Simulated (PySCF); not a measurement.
Atomic calculation, with input and output: Cf

- system: Cf, configuration 1s2 2s2 2p6 3s2 3p6 3d10 4s2 4p6 4d10 4f14 5s2 5p6 5d10 5f10 6s2 6p6 7s2, multiplicity 5.
- method: unrestricted PBE0, cc-pwCVTZ-X2C, spin-free X2C-1e, Gaussian nucleus (PySCF)

## The input
```python
from pyscf import gto, scf, dft, mp, cc
import basis_set_exchange as bse
mol = gto.M(atom="Cf 0 0 0", charge=0, spin=4, symmetry="D2h",
            basis=gto.basis.parse(bse.get_basis("cc-pwCVTZ-X2C", elements=["Cf"], fmt="nwchem", header=False)),
            nucmod="G")
mf = dft.UKS(mol, xc="PBE0").sfx2c1e()
mf.irrep_nelec = {'Ag': (13, 13), 'B1g': (3, 3), 'B2g': (3, 3), 'B3g': (3, 3), 'Au': (2, 1), 'B1u': (9, 7), 'B2u': (9, 9), 'B3u': (9, 8)}
mf.kernel()
```

The script is an equivalent of what the driver set up; the driver started from orbitals of its own, so the log can be shorter than this script's would be, and it computed the properties (radii, ⟨L²⟩, response) afterwards. It held the occupations shell by shell, which the script's counts by irreducible representation don't always enforce.

Launched within a batch (the task file carries these settings):
```bash
OMP_NUM_THREADS=1 python <driver script> TASK.json OUT
```

## The program's output (extracts)
```
damping factor = 0
level_shift factor = 0
DIIS = <class 'pyscf.scf.diis.CDIIS'>
diis_start_cycle = 1
diis_space = 10
diis_damp = 0
SCF conv_tol = 1e-09
SCF conv_tol_grad = None
number electrons alpha = 51  beta = 47
XC functionals = PBE0
    C. Adamo and V. Barone.,  J. Chem. Phys. 110, 6158 (1999)
    M. Ernzerhof and G. E. Scuseria.,  J. Chem. Phys. 110, 5029 (1999)
cycle= 1 E= -32944.7680773777  delta_E= -0.0301  |g|= 0.146  |ddm|= 0.478
cycle= 2 E= -32944.7649777799  delta_E= 0.0031  |g|= 0.229  |ddm|= 0.0865
cycle= 3 E= -32944.7698132887  delta_E= -0.00484  |g|= 0.0167  |ddm|= 0.0578
cycle= 4 E= -32944.7698400101  delta_E= -2.67e-05  |g|= 0.00103  |ddm|= 0.00485
cycle= 5 E= -32944.7698402722  delta_E= -2.62e-07  |g|= 0.000265  |ddm|= 0.00133
cycle= 6 E= -32944.76984029  delta_E= -1.78e-08  |g|= 7.21e-05  |ddm|= 0.00026
cycle= 7 E= -32944.7698402923  delta_E= -2.28e-09  |g|= 1.84e-05  |ddm|= 0.00011
cycle= 8 E= -32944.7698402927  delta_E= -4.44e-10  |g|= 5.14e-06  |ddm|= 6.24e-05
converged SCF energy = -32944.7698402927  <S^2> = 6.005123  2S+1 = 5.0020488
```

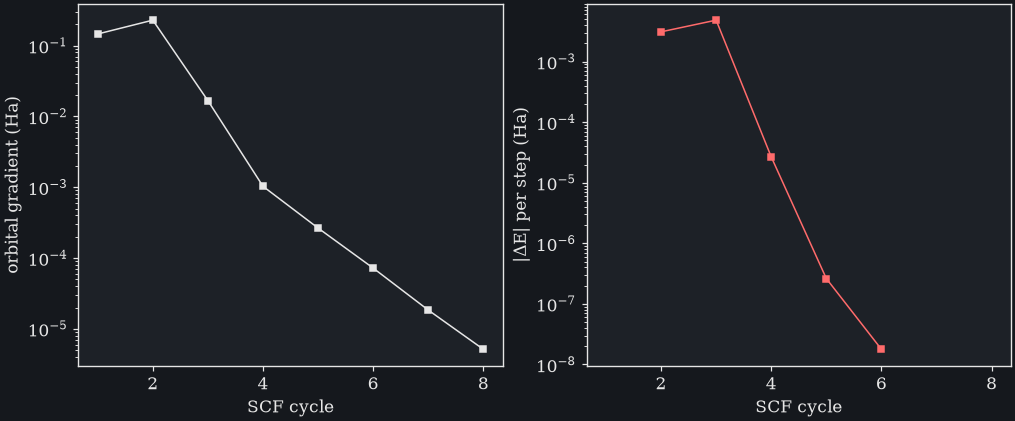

Convergence: orbital gradient and change of the energy from step to step (the smallest changes aren't drawn) against the SCF cycle. The residual falls almost steadily, with no more than small rises or pauses. It goes from 0.15 to 5.1×10⁻⁶ in 8 steps.

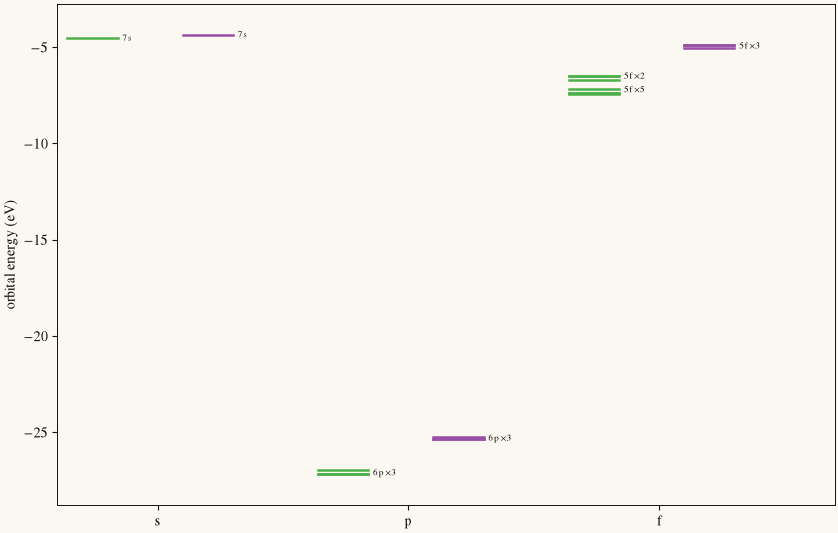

Orbital energies of the mean field, from the top down to −27.2 eV, by angular momentum, α spin at the left of each column and β at the right; ×n counts the orbitals under one label. The highest filled orbital is 7s β at −4.36 eV, the lowest empty one p α at −0.551 eV.

## Key numbers

- outcome: converged
- total energy: −32944.7698 hartree
- ⟨S²⟩: 6.005
- ⟨L²⟩: 34.02
- SCF iterations: 8
- hardware: 1 thread of Arm Neoverse V1, 23 GiB of memory available, shared host
- wall time: 39 s

## Notes

⟨L²⟩ departs from that of the intended term, so the determinant mixes terms.
